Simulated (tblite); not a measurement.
**CH8Si2 (SMILES [SiH3]C[SiH3]) at GFN1-xTB**

We compute a structure relaxation of CH8Si2. Input form: a Python script.

The results are computed with tblite 0.8.0.

15 further runs of the same task are left out: 15 set aside as unsound or not needed.

## (1) The system as given

CH8Si2 has 11 atoms, charge 0, and is taken as a singlet. As SMILES, `[SiH3]C[SiH3]`. The coordinates come from a GFN2-xTB relaxation. The run starts from this shape.

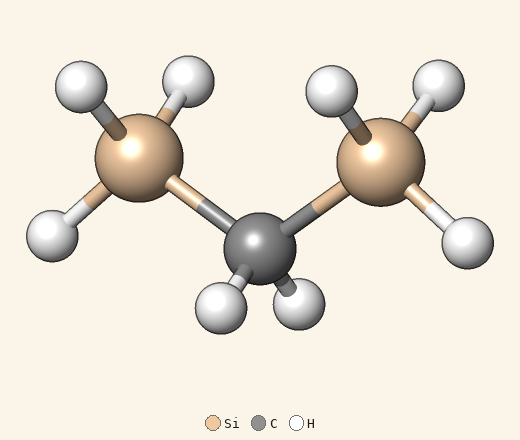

Viewed from a chosen angle; silicon light orange, carbon grey, hydrogen white.

## (2) A geometry optimisation at GFN1-xTB

start.xyz

```xyz
11
start geometry
Si    -1.175440     1.064170    -0.359800
C     -0.278790    -0.609350    -0.354670
Si     1.362590    -0.656010     0.597810
H     -2.421210     0.951590    -1.126210
H     -0.326380     2.082840    -0.980770
H     -1.495840     1.461830     1.012570
H     -0.947630    -1.363310     0.062840
H     -0.094940    -0.911880    -1.386450
H      1.132070    -0.318930     2.003910
H      2.304560     0.300910     0.013720
H      1.941010    -2.001870     0.517050
```

script.py

```python
# GFN1-xTB geometry optimisation
import json
import numpy as np
from tblite.interface import Calculator
from tblite.interface import symbols_to_numbers
from scipy.optimize import minimize

symbols = list(map(str, np.loadtxt("start.xyz", skiprows=2, usecols=0, dtype=str, ndmin=1)))
numbers = np.array(symbols_to_numbers(symbols))
positions = np.loadtxt("start.xyz", skiprows=2, usecols=(1, 2, 3), ndmin=2) / 0.529177210903

tb = Calculator("GFN1-xTB", numbers, positions, charge=0, uhf=0)
tb.set("verbosity", 0)
tb.set("accuracy", 0.01)
last, frames, energies, grads = [None], [], [], []

def fun(x):
    tb.update(x.reshape(-1, 3))
    last[0] = tb.singlepoint(last[0])
    return float(last[0].get('energy')), last[0].get('gradient').ravel()

def show(x):
    e, g = fun(x)
    frames.append(x.reshape(-1, 3).tolist())
    energies.append(e)
    grads.append(g.reshape(-1, 3).tolist())
    print(f"{len(energies) - 1:4d} {e:16.9f} {np.abs(g).max():12.3e} {np.linalg.norm(g):12.3e}")

print("step      energy/Eh       max grad     grad norm")
show(positions.ravel())
opt = minimize(fun, positions.ravel(), jac=True, method="BFGS", callback=show, options={"gtol": 3e-05, "maxiter": 500})
print("converged:", opt.success, "-", opt.message)
fun(opt.x)
res = last[0]
final = opt.x.reshape(-1, 3)
print("final geometry (angstrom)")
for s, p in zip(symbols, final * 0.529177210903):
    print(f"{s:<2} {p[0]:12.6f} {p[1]:12.6f} {p[2]:12.6f}")
print(f"E(total): {res.get('energy'):.8f} Eh")
eps = np.atleast_2d(res.get("orbital-energies")) * 27.211386
occ = np.atleast_2d(res.get("orbital-occupations"))
filled = occ.sum(axis=0) if eps.shape[0] == 1 else occ[0]
homo = np.nonzero(filled > 0.5)[0].max()
print(f"HOMO {eps[0, homo]:.4f} eV")
if homo + 1 < eps.shape[1]:
    print(f"LUMO {eps[0, homo + 1]:.4f} eV, gap {eps[0, homo + 1] - eps[0, homo]:.4f} eV")
mu = res.get("dipole") * 2.541746
print(f"Dipole moment: {np.linalg.norm(mu):.4f} D, components " + " ".join(f"{c:.4f}" for c in mu))
q = res.get("charges")
print("Charges:", " ".join(f"{s}{i + 1}={c:+.4f}" for i, (s, c) in enumerate(zip(symbols, q))))
out = {k: np.asarray(res.get(k)).tolist() for k in ("energy", "gradient", "charges", "dipole", "orbital-energies", "orbital-occupations")}
out.update(symbols=symbols, positions=(positions * 0.529177210903).tolist(), final=final.tolist(), frames=frames, step_energies=energies, grads=grads, success=bool(opt.success))
json.dump(out, open("results.json", "w"))
```

On the command line:

```bash
$ python script.py
```

Output:

```text
step      energy/Eh       max grad     grad norm
   0    -10.141060133    8.041e-03    1.913e-02
   1    -10.141346871    3.964e-03    1.139e-02
   2    -10.141538212    2.194e-03    5.270e-03
   3    -10.141568933    2.149e-03    4.507e-03
   4    -10.141610532    1.549e-03    3.791e-03
   5    -10.141634572    1.697e-03    3.861e-03
   6    -10.141664114    1.162e-03    3.805e-03
   7    -10.141685473    1.203e-03    3.014e-03
   8    -10.141697698    8.151e-04    2.236e-03
   9    -10.141705611    1.046e-03    2.081e-03
  10    -10.141713678    9.660e-04    2.018e-03
  11    -10.141719451    5.622e-04    1.453e-03
  12    -10.141721745    4.020e-04    7.460e-04
  13    -10.141722434    2.374e-04    5.531e-04
  14    -10.141722958    3.623e-04    5.727e-04
  15    -10.141723621    3.584e-04    5.655e-04
  16    -10.141724064    1.876e-04    3.818e-04
  17    -10.141724231    1.200e-04    2.269e-04
  18    -10.141724307    9.719e-05    2.196e-04
  19    -10.141724421    1.326e-04    2.773e-04
  20    -10.141724592    1.668e-04    3.278e-04
  21    -10.141724763    1.185e-04    2.663e-04
  22    -10.141724842    5.897e-05    1.449e-04
  23    -10.141724870    4.789e-05    1.127e-04
  24    -10.141724894    6.646e-05    1.341e-04
  25    -10.141724934    9.716e-05    1.739e-04
  26    -10.141725002    1.206e-04    2.141e-04
  27    -10.141725104    1.236e-04    2.303e-04
  28    -10.141725185    8.156e-05    1.784e-04
  29    -10.141725221    5.051e-05    1.198e-04
  30    -10.141725247    5.234e-05    1.149e-04
  31    -10.141725273    5.205e-05    1.505e-04
  32    -10.141725320    7.883e-05    2.011e-04
  33    -10.141725403    1.085e-04    2.620e-04
  34    -10.141725552    1.385e-04    3.323e-04
  35    -10.141725801    1.641e-04    4.033e-04
  36    -10.141726151    1.628e-04    4.294e-04
  37    -10.141726354    1.152e-04    3.219e-04
  38    -10.141726471    5.498e-05    1.430e-04
  39    -10.141726503    2.442e-05    5.845e-05
converged: True - Optimization terminated successfully.
final geometry (angstrom)
Si    -1.181920     1.066860    -0.362530
C     -0.277994    -0.606794    -0.352675
Si     1.367914    -0.660112     0.599286
H     -2.418099     0.963438    -1.121303
H     -0.354622     2.093558    -0.974810
H     -1.510362     1.482276     0.991376
H     -0.955476    -1.377904     0.059365
H     -0.097973    -0.922828    -1.397272
H      1.163259    -0.329859     2.000114
H      2.318856     0.283346     0.034715
H      1.946418    -1.991989     0.523734
E(total): -10.14172650 Eh
HOMO -11.9919 eV
LUMO -5.7437 eV, gap 6.2482 eV
Dipole moment: 1.1794 D, components -0.4361 -0.9479 -0.5498
Charges: Si1=+0.2491 C2=-0.2339 Si3=+0.2491 H4=-0.0720 H5=-0.0690 H6=-0.0690 H7=+0.0778 H8=+0.0779 H9=-0.0690 H10=-0.0690 H11=-0.0720
```

Wall time 2 s (1 thread of Intel Xeon at 2.50GHz (Skylake/Cascade Lake), shared host); peak memory 0.085 GiB.

Steps, from the record of the run:

```
step  energy from the first frame kept (eV)  largest force (eV/Å)
   0                                 0.0000                0.4850
   2                                -0.0130                0.1404
   4                                -0.0150                0.0917
   6                                -0.0164                0.0672
   8                                -0.0173                0.0501
  10                                -0.0178                0.0579
  12                                -0.0180                0.0227
  14                                -0.0180                0.0231
  16                                -0.0181                0.0120
  18                                -0.0181                0.0060
  20                                -0.0181                0.0105
  22                                -0.0181                0.0032
  24                                -0.0181                0.0042
  26                                -0.0181                0.0076
  28                                -0.0181                0.0050
  30                                -0.0181                0.0028
  32                                -0.0181                0.0049
  34                                -0.0181                0.0086
  36                                -0.0181                0.0105
  38                                -0.0181                0.0032
  39                                -0.0181                0.0014
```

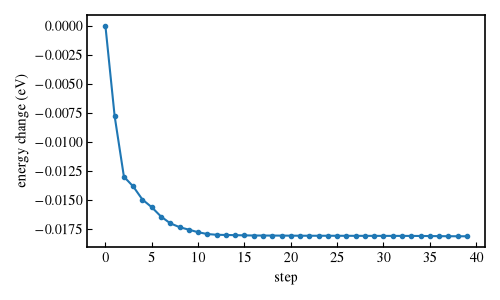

Energy along the run.

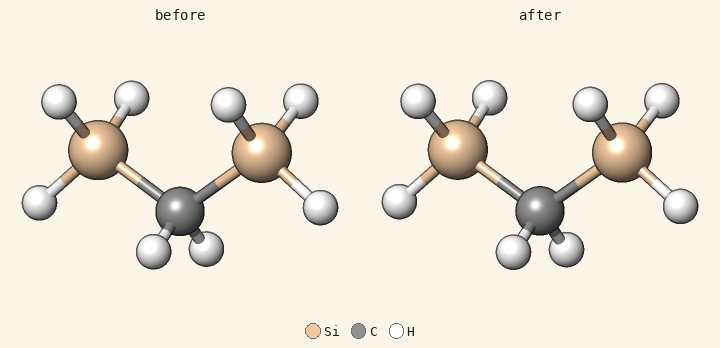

Before and after, at one scale.

After the run. Bond lengths: Si1–C2 1.902 Å, C2–Si3 1.902 Å, Si1–H4 1.454 Å, Si1–H5 1.454 Å, Si1–H6 1.454 Å, C2–H7 1.106 Å, C2–H8 1.106 Å, Si3–H9 1.454 Å, Si3–H10 1.454 Å, Si3–H11 1.454 Å. Some angles: Si1–C2–Si3 116.0°, Si1–C2–H7 108.9°, Si1–C2–H8 108.9°, Si3–C2–H7 108.9°, Si3–C2–H8 108.9°, C2–Si1–H4 110.1°, C2–Si1–H5 110.7°, C2–Si1–H6 110.7°, C2–Si3–H9 110.7°, C2–Si3–H10 110.7°.

## (3) Results

Level: GFN1-xTB.

| quantity | value |
| --- | --- |
| total energy at the end | -10.14173 Eh |
| dipole moment | 1.18 D |
| HOMO energy | -11.99 eV |
| LUMO energy | -5.74 eV |
| HOMO–LUMO gap | 6.25 eV |

At the final geometry: Bond lengths: Si1–C2 1.902 Å, C2–Si3 1.902 Å, Si1–H4 1.454 Å, Si1–H5 1.454 Å, Si1–H6 1.454 Å, C2–H7 1.106 Å, C2–H8 1.106 Å, Si3–H9 1.454 Å, Si3–H10 1.454 Å, Si3–H11 1.454 Å. Some angles: Si1–C2–Si3 116.0°, Si1–C2–H7 108.9°, Si1–C2–H8 108.9°, Si3–C2–H7 108.9°, Si3–C2–H8 108.9°, C2–Si1–H4 110.1°, C2–Si1–H5 110.7°, C2–Si1–H6 110.7°, C2–Si3–H9 110.7°, C2–Si3–H10 110.7°. The optimisation took 39 steps and changed the energy by -0.018 eV. Mulliken charges run from -0.23 on C2 to +0.25 on Si1.
